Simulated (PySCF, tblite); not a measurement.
# C3H12B2O2Si: geometry, infrared bands and NMR shifts

Aim: predict the infrared bands and NMR shifts of C3H12B2O2Si (`BOBO[Si](C)(C)C`).

Programs: tblite 0.8.0 and PySCF 2.14.0, with density-fitted response routines of our own. Each step states its level of theory. These are calculated values for one molecule in the gas phase, unless marked as measured. Atoms count from 0, in the outputs and in this text.

### Step 1. The molecule as given

20 atoms, charge 0, multiplicity 1; geometry from: force field or distance geometry start.

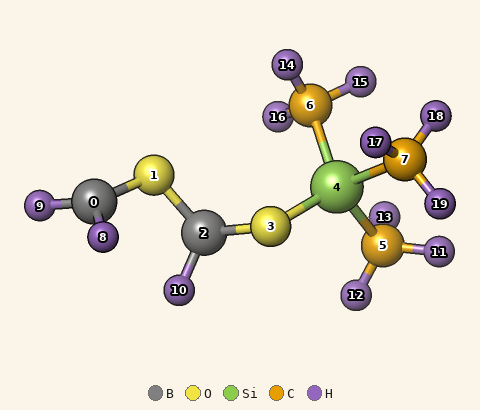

The starting geometry (boron grey, oxygen yellow, silicon green, carbon amber, hydrogen purple), atoms numbered; sticks join atoms by distance.

### Step 2. Optimising the geometry with GFN2-xTB

What the job is given:

```
{"job": {"kind": "relax", "xc": "GFN2-xTB", "basis": "xTB"}, "charge": 0, "multiplicity": 1}
B      3.875400     0.224800     0.109300
O      2.523500    -0.056700     0.625600
B      1.734500    -0.595400    -0.472900
O      0.694300     0.294300    -1.026100
Si    -0.830100     0.093800    -0.297600
C     -1.792900    -1.365600    -0.914800
C     -0.792500     0.023900     1.549200
C     -1.833500     1.618300    -0.743500
H      4.048100     0.740100    -0.941100
H      4.738800    -0.434000     0.550700
H      2.350500    -1.193500    -1.294100
H     -2.724200    -1.010500    -1.415500
H     -1.217300    -2.073000    -1.509300
H     -2.141000    -1.930400    -0.019900
H     -0.328500     0.895900     2.025800
H     -1.871300     0.028000     1.886000
H     -0.396200    -0.953500     1.933600
H     -1.132700     2.459700    -0.734100
H     -2.631400     1.701900     0.031900
H     -2.278600     1.542700    -1.755900
```

Started as:

```bash
$ OMP_NUM_THREADS=1 python probes_run.py task.json out
```

This one command runs all jobs of the session in turn.

**Question.** This job is followed by: GFN2-xTB harmonic vibrations, gas phase; GIAO PBE0/pcSseg-1 NMR shielding, non-relativistic, gas phase. Predict these results of the whole session: strongest single infrared mode (GFN2-xTB); zero-point energy (GFN2-xTB); 13C shifts against TMS (PBE0/pcSseg-1, means over atoms taken as alike); 1H shifts against TMS (PBE0/pcSseg-1, means over atoms taken as alike); 11B shifts against BF3·OEt2 (PBE0/pcSseg-1); 17O shifts against H2O (PBE0/pcSseg-1); 29Si shifts against TMS (PBE0/pcSseg-1); surface potential, least and greatest.

**Answer**, as computed:

```
                                                               quantity                  value
                              strongest single infrared mode (GFN2-xTB)  1289 cm⁻¹, 718 km/mol
                                           zero-point energy (GFN2-xTB)          95.8 kcal/mol
13C shifts against TMS (PBE0/pcSseg-1, means over atoms taken as alike)                2.1 ppm
 1H shifts against TMS (PBE0/pcSseg-1, means over atoms taken as alike)   5.42, 4.55, 0.21 ppm
                            11B shifts against BF3·OEt2 (PBE0/pcSseg-1)         40.6, 17.3 ppm
                                 17O shifts against H2O (PBE0/pcSseg-1)       285.7, 157.3 ppm
                                29Si shifts against TMS (PBE0/pcSseg-1)                9.1 ppm
                                  surface potential, least and greatest     -0.75 V and 1.00 V
```

In words: The optimisation took 144 steps and gained 2.774 eV; among the close pairs (by a distance rule), B0–O1 changed most, from 1.474 to 1.299 Å. No mode is imaginary among the 54: a minimum at this level. The strongest single mode, at 1289 cm⁻¹, moves mainly B2 and O3. Unscaled tight-binding wavenumbers are off by several per cent, some by more. Its intensities can rank the bands wrongly. At PBE0/pcSseg-1, counted by nearest atom on the grid, the HOMO lies on O1 17 %; H8, H9 about 14 % each, the LUMO on B0 48 %; H8, H9 about 17 % each.

Wall-clock with 20 atoms in the input: PBE0/pcSseg-1 NMR shielding in PySCF, 82 s, on one thread of Arm Neoverse N1. The hosts were shared with other jobs, which can slow a run.
